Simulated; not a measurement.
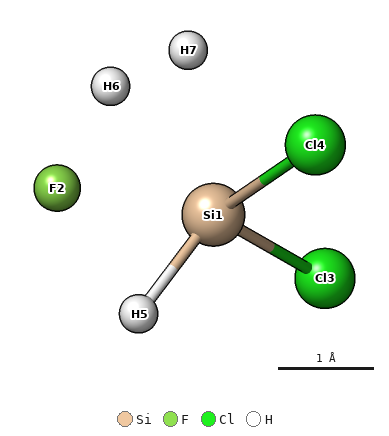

Fig. 1: The structure as given in the input (ball-and-stick view, seen at a tilt; atoms are numbered from 1 in the order of the input). Bond lengths as drawn: Cl–Si 1.99 to 2.03 Å and H–Si 1.45 Å.

**Geometry relaxation, with input and output: SiH$_{3}$Cl$_{2}$F (part 1 of 2)**

- system: SiH$_{3}$Cl$_{2}$F
- method: RKS PBE0-D4/def2-SVP

The input holds or restrains some coordinates. It belongs to a series of runs on one base structure; here: pulled along the bonds that form and break, towards end B. Figures and captions count atoms from 1; the log counts them from 0 in places.

Input
```yaml
crystal:
  periodic: [false, false, false]
  atoms:
    - { symbol: Si, position_ang: [-0.4943, 0.0366, -0.1029] }
    - { symbol: F, position_ang: [1.2725, 0.8211, -0.6205] }
    - { symbol: Cl, position_ang: [-0.4381, -1.5347, -1.3287] }
    - { symbol: Cl, position_ang: [-1.7643, -0.2582, 1.4513] }
    - { symbol: H, position_ang: [-1.0259, 1.2264, -0.7288] }
    - { symbol: H, position_ang: [1.4793, 0.1436, 0.3606] }
    - { symbol: H, position_ang: [0.9708, -0.4348, 0.9689] }
basis:
  gaussian: { orbitals: def2-SVP }
hamiltonian:
  xc: pbe0
  dispersion: d4
relax:
  f_tol: 0.15
  max_steps: 25
  restrain:
    - { distance: [0, 6], at: 1.42, k: 30.0 }
    - { distance: [5, 1], at: 0.88, k: 30.0 }
    - { distance: [0, 1], at: 2.98, k: 30.0 }
    - { distance: [5, 6], at: 1.92, k: 30.0 }
output:
  orbitals: {}
```

Run on 2 threads of AMD EPYC (Zen 5), 16 GiB of memory available, shared host.

Command:
```bash
dft run input.yaml --threads 2 --pin off --max-ram 3072MiB --backend cpu --events-out ev --progress --plain --runs-dir out
```

The program's output
```
The last accepted step is kept in [file] (removed where the run ends without a failure and the disk answers)
Engine: dft, x86_64-unknown-linux-gnu
Functional definition: PBE0
  parameter a = 0.25
  parameter kappa = 0.804
  parameter beta = 0.06672455060314922
  exchange = (1 - a)*pbe_x(kappa = kappa, mu = beta*pi^2/3) + a*exact_x
  correlation = pbe_c(beta = beta)
824 factors; integrals over basis functions are off by at most 3.0e-4 eV
mean field evaluation 1: about -35661.3891 eV, gradient 2.9e1 eV
mean field evaluation 2: about -35658.3621 eV, gradient 5.3e1 eV
mean field evaluation 4: about -35662.8379 eV, gradient 1.3e0 eV
mean field evaluation 8: about -35662.8488 eV, gradient 8.1e-3 eV
mean field -35662.84880553 eV, -1310.5855204563 hartree, gradient 4.4e-5 eV, S^2 0.000000; 0 other end points of the search recorded, 0 dependent functions left out
the calculation of the forces begins
reference -35662.84882606 eV, -1310.5855212105 hartree; 30, 30 occupied and 53, 53 virtual orbitals, 824 factors
relax step   1: F+E_penalty+E_count = -35663.00356502 eV  Δ(F+E_penalty+E_count) = +0.000e0 eV  max|allowed force component| = 2.612e0 eV/Å  E_restraint = 32.33091696 eV  max|allowed force component, restraints' pulls added| = 2.717e1 eV/Å  Δτ_max = 0.0000 Å  (24 SCF iters, accepted)
  distance Si 0 - H 6 = 1.8755 Å
  distance H 5 - F 1 = 1.2101 Å
  distance Si 0 - F 1 = 2.0012 Å
  distance H 5 - H 6 = 0.9814 Å
these checks for a lower state are left out or cut short: starts, cluster_reference, orbital_swaps, neighbouring_geometries, increment
824 factors; integrals over basis functions are off by at most 1.1e-3 eV
mean field evaluation 16: about -35662.9640 eV, gradient 1.3e0 eV
mean field -35662.97556424 eV, -1310.5901787527 hartree, gradient 8.7e-6 eV, S^2 0.000000; 0 other end points of the search recorded, 0 dependent functions left out
the calculation of the forces begins
reference -35662.97558489 eV, -1310.5901795116 hartree; 30, 30 occupied and 53, 53 virtual orbitals, 824 factors
relax step   2: F+E_penalty+E_count = -35663.12131753 eV  Δ(F+E_penalty+E_count) = -1.178e-1 eV  max|allowed force component| = 2.891e0 eV/Å  E_restraint = 15.31567312 eV  max|allowed force component, restraints' pulls added| = 2.007e1 eV/Å  Δτ_max = 0.1949 Å  (32 SCF iters, accepted)
  distance Si 0 - H 6 = 1.7521 Å
  distance H 5 - F 1 = 1.0832 Å
  distance Si 0 - F 1 = 2.2602 Å
  distance H 5 - H 6 = 1.3272 Å
these checks for a lower state are left out or cut short: starts, cluster_reference, orbital_swaps, neighbouring_geometries, increment
824 factors; integrals over basis functions are off by at most 6.8e-4 eV
mean field -35663.33131671 eV, -1310.6032524149 hartree, gradient 8.7e-5 eV, S^2 0.000000; 0 other end points of the search recorded, 0 dependent functions left out
the calculation of the forces begins
reference -35663.33133728 eV, -1310.6032531709 hartree; 30, 30 occupied and 53, 53 virtual orbitals, 824 factors
relax step   3: F+E_penalty+E_count = -35663.47321526 eV  Δ(F+E_penalty+E_count) = -3.519e-1 eV  max|allowed force component| = 3.684e0 eV/Å  E_restraint = 4.67274334 eV  max|allowed force component, restraints' pulls added| = 1.174e1 eV/Å  Δτ_max = 0.1946 Å  (29 SCF iters, accepted)
  distance Si 0 - H 6 = 1.6057 Å
  distance H 5 - F 1 = 0.9354 Å
  distance Si 0 - F 1 = 2.5422 Å
  distance H 5 - H 6 = 1.6331 Å
these checks for a lower state are left out or cut short: starts, cluster_reference, orbital_swaps, neighbouring_geometries, increment
824 factors; integrals over basis functions are off by at most 4.6e-4 eV
mean field evaluation 32: about -35663.7585 eV, gradient 5.0e-4 eV
mean field -35663.75845174 eV, -1310.6189493379 hartree, gradient 9.5e-6 eV, S^2 0.000000; 0 other end points of the search recorded, 0 dependent functions left out
the calculation of the forces begins
reference -35663.75847186 eV, -1310.6189500773 hartree; 30, 30 occupied and 53, 53 virtual orbitals, 824 factors
relax step   4: F+E_penalty+E_count = -35663.89409548 eV  Δ(F+E_penalty+E_count) = -4.209e-1 eV  max|allowed force component| = 2.371e0 eV/Å  E_restraint = 0.54883899 eV  max|allowed force component, restraints' pulls added| = 4.496e0 eV/Å  Δτ_max = 0.1943 Å  (27 SCF iters, accepted)
  distance Si 0 - H 6 = 1.4763 Å
  distance H 5 - F 1 = 0.8848 Å
  distance Si 0 - F 1 = 2.8117 Å
  distance H 5 - H 6 = 1.8487 Å
these checks for a lower state are left out or cut short: starts, cluster_reference, orbital_swaps, neighbouring_geometries, increment
824 factors; integrals over basis functions are off by at most 4.9e-4 eV
mean field -35664.07577332 eV, -1310.6306106907 hartree, gradient 1.1e-5 eV, S^2 0.000000; 0 other end points of the search recorded, 0 dependent functions left out
the calculation of the forces begins
reference -35664.07579324 eV, -1310.6306114229 hartree; 30, 30 occupied and 53, 53 virtual orbitals, 824 factors
relax step   5: F+E_penalty+E_count = -35664.20737974 eV  Δ(F+E_penalty+E_count) = -3.133e-1 eV  max|allowed force component| = 2.391e0 eV/Å  E_restraint = 0.03147907 eV  max|allowed force component, restraints' pulls added| = 2.767e0 eV/Å  Δτ_max = 0.1935 Å  (27 SCF iters, accepted)
  distance Si 0 - H 6 = 1.4608 Å
  distance H 5 - F 1 = 0.8942 Å
  distance Si 0 - F 1 = 2.9648 Å
  distance H 5 - H 6 = 1.9214 Å
these checks for a lower state are left out or cut short: starts, cluster_reference, orbital_swaps, neighbouring_geometries, increment
824 factors; integrals over basis functions are off by at most 5.2e-4 eV
mean field -35664.32680666 eV, -1310.6398359958 hartree, gradient 1.1e-5 eV, S^2 0.000000; 0 other end points of the search recorded, 0 dependent functions left out
the calculation of the forces begins
reference -35664.32682715 eV, -1310.6398367487 hartree; 30, 30 occupied and 53, 53 virtual orbitals, 824 factors
relax step   6: F+E_penalty+E_count = -35664.45840132 eV  Δ(F+E_penalty+E_count) = -2.510e-1 eV  max|allowed force component| = 5.902e-1 eV/Å  E_restraint = 0.03026998 eV  max|allowed force component, restraints' pulls added| = 3.840e-1 eV/Å  Δτ_max = 0.2000 Å  (27 SCF iters, accepted)
  distance Si 0 - H 6 = 1.4505 Å
  distance H 5 - F 1 = 0.9119 Å
  distance Si 0 - F 1 = 2.9826 Å
  distance H 5 - H 6 = 1.9279 Å
these checks for a lower state are left out or cut short: starts, cluster_reference, orbital_swaps, neighbouring_geometries, increment
824 factors; integrals over basis functions are off by at most 5.6e-4 eV
mean field -35664.31497688 eV, -1310.6394012593 hartree, gradient 8.5e-6 eV, S^2 0.000000; 0 other end points of the search recorded, 0 dependent functions left out
the calculation of the forces begins
reference -35664.31499752 eV, -1310.6394020180 hartree; 30, 30 occupied and 53, 53 virtual orbitals, 824 factors
relax step   7: F+E_penalty+E_count = -35664.44719732 eV  Δ(F+E_penalty+E_count) = +1.120e-2 eV  max|allowed force component| = 8.424e-1 eV/Å  E_restraint = 0.02834853 eV  max|allowed force component, restraints' pulls added| = 3.207e-1 eV/Å  Δτ_max = 0.2000 Å  (27 SCF iters, rejected (line search))
  distance Si 0 - H 6 = 1.4478 Å
  distance H 5 - F 1 = 0.9128 Å
  distance Si 0 - F 1 = 2.9840 Å
  distance H 5 - H 6 = 1.9246 Å
these checks for a lower state are left out or cut short: starts, cluster_reference, orbital_swaps, neighbouring_geometries, increment
824 factors; integrals over basis functions are off by at most 5.4e-4 eV
mean field -35664.34348492 eV, -1310.6404489104 hartree, gradient 9.7e-6 eV, S^2 0.000000; 0 other end points of the search recorded, 0 dependent functions left out
the calculation of the forces begins
reference -35664.34350550 eV, -1310.6404496667 hartree; 30, 30 occupied and 53, 53 virtual orbitals, 824 factors
relax step   8: F+E_penalty+E_count = -35664.47572473 eV  Δ(F+E_penalty+E_count) = -1.732e-2 eV  max|allowed force component| = 6.483e-1 eV/Å  E_restraint = 0.02563958 eV  max|allowed force component, restraints' pulls added| = 1.171e-1 eV/Å  Δτ_max = 0.1000 Å  (26 SCF iters, accepted)
  distance Si 0 - H 6 = 1.4474 Å
  distance H 5 - F 1 = 0.9105 Å
  distance Si 0 - F 1 = 2.9811 Å
  distance H 5 - H 6 = 1.9254 Å
824 factors; integrals over basis functions are off by at most 5.4e-4 eV
mean field evaluation 64: about -35664.3371 eV, gradient 5.9e-2 eV
```

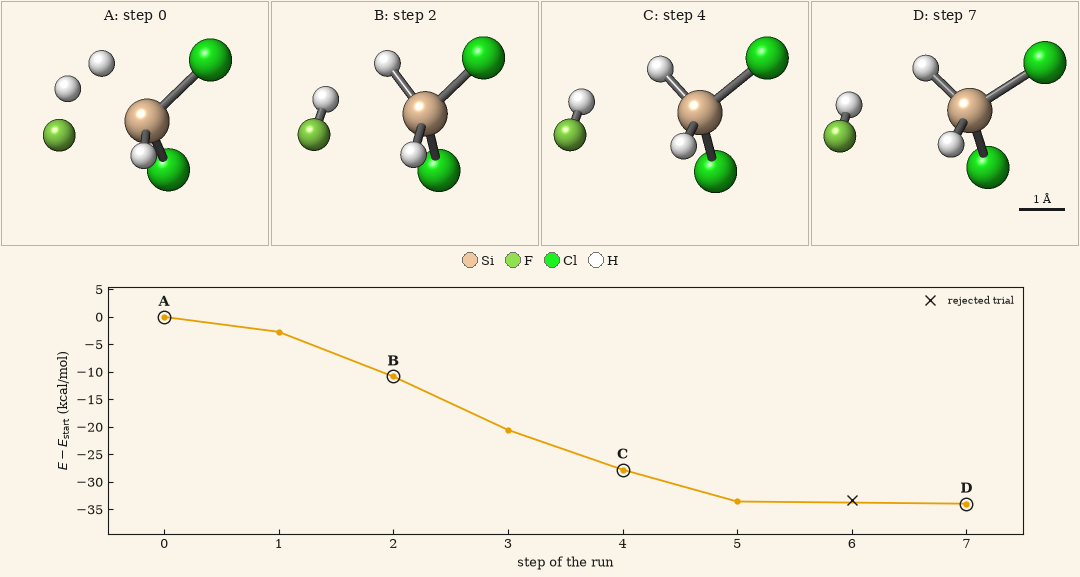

Fig. 2: Frames of the restrained relaxation (ball-and-stick view, seen at a tilt) above the curves, on which the letters mark them (the first geometry is step 0 here and step 1 in the log).

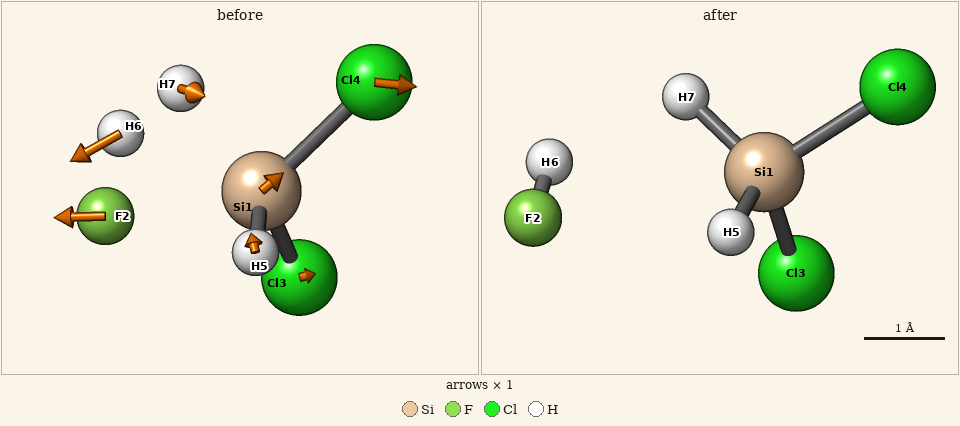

Fig. 3: Before (left) and after (right) the restrained relaxation, at one scale (ball-and-stick view, seen at a tilt). The orange arrows give the displacements, at true length. The atom that moves furthest after the best rigid fit is H6 (0.75 Å). By element the largest moves are H 0.75 Å, F 0.67 Å, Cl 0.55 Å, Si 0.38 Å. Among the contacts that change: Si1–H7 1.875 → 1.447 Å, F2–H6 1.210 → 0.910 Å, Si1–Cl3 1.994 → 2.054 Å, Si1–H5 1.446 → 1.474 Å. New bonds form: F2–H6 (1.21 → 0.91 Å), Si1–H7 (1.88 → 1.45 Å). Among the angles that change: Cl4–Si1–H5 102.8° → 108.6°, Cl3–Si1–H5 113.1° → 110.1°, Cl3–Si1–Cl4 112.0° → 109.7°. Over 7 geometry steps the energy falls by 33.9 kcal/mol. Largest force component: 2.6 eV/Å at the start, 0.65 eV/Å at the end. The line search rejected the trial step at point 6 (counted from 0) and went back. (Atoms are counted from 1 in the order of the input.)

Cost: the PBE0-D4/def2-SVP relaxation behind this (7 atoms in its input) took 6.8 s of wall time on 2 threads of AMD EPYC 9R45 (Zen 5). The machine was shared with other jobs. The program was a development build.
